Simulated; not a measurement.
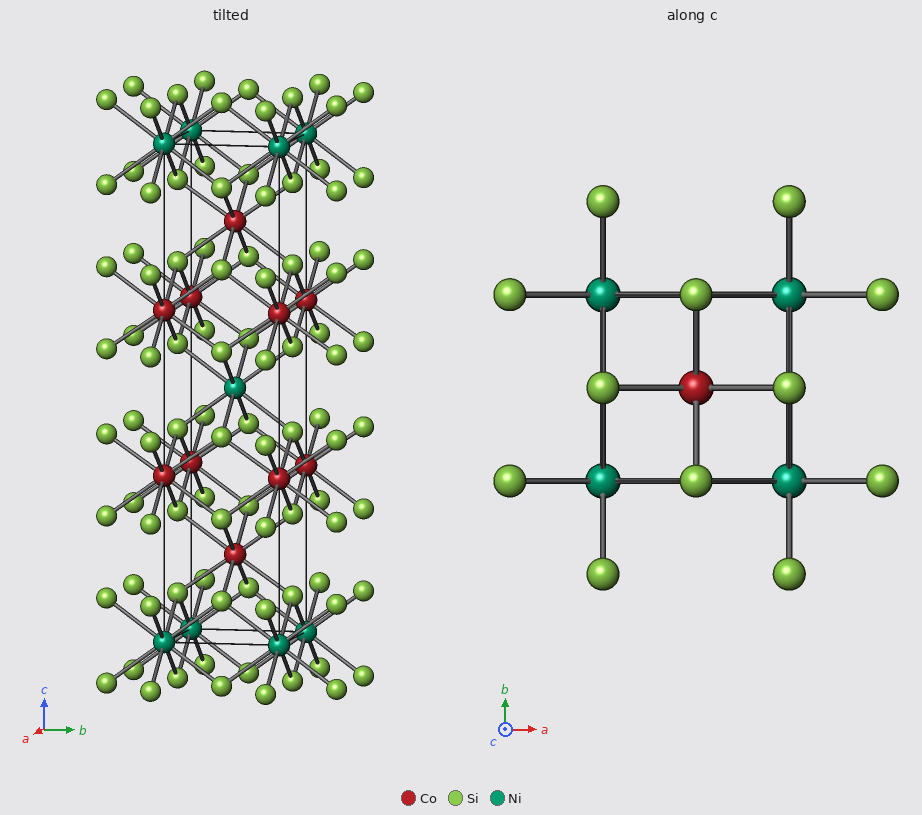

A ball-and-stick rendering, viewed slightly off an axis and along the c axis. Lines trace the edges of the conventional unit cell. Some atoms of the next cells are drawn as well.

Co$_{2}$Si$_{6}$Ni, space group I4/mmm (No. 139), a = 3.799 Å, b = 3.799 Å, c = 16.139 Å, α = 90.00°, β = 90.00°, γ = 90.00°. Provenance: a structure type filled with these elements by a generator (whether the compound takes this form wasn't checked). Earlier steps of the study may have refined or changed the cell and positions. It was run through an electronic-structure code as a DFT input.

This one geometry was computed with an electronic-structure code (DFT, plane waves, PAW) at three levels of theory: LDA, PBE and r2SCAN.

**Which level gives the highest pressure at this volume, and what does that say about its equilibrium volume?**

Highest: PBE (0.0 GPa), which points to the largest equilibrium volume. Lowest, with the smallest volume: LDA (-8.6 GPa). Levels within 0.5 GPa of each other can't be told apart.

**How does the band gap change with the level of theory?**

All levels give a metal.

**Collect the results in a table.**

| level | cutoff (eV) | k-mesh of the run's cell | gap (eV) | pressure (GPa) |
| --- | --- | --- | --- | --- |
| LDA | 420 | 14×14×14 | metal | -8.6 |
| PBE | 420 | 14×14×14 | metal | 0.0 |
| r2SCAN | 500 | 14×14×14 | metal | -4.8 |

Gaps are taken on the k-mesh, the band path or extra points of each run.

Wall-clock times with 9 atoms in the input: LDA single point, 1.7 min; PBE single point, 2 min; r2SCAN single point, 3.1 min. They ran on 4 threads of Intel Xeon at 2.7 GHz. Launch command: `dft run input.yaml --threads 4 --pin off --max-ram 8192MiB --backend cpu --events-out ev --progress --plain --runs-dir out`. The times give a sense of scale, and aren't a controlled comparison. The hosts were shared with other jobs. The program was a development build.
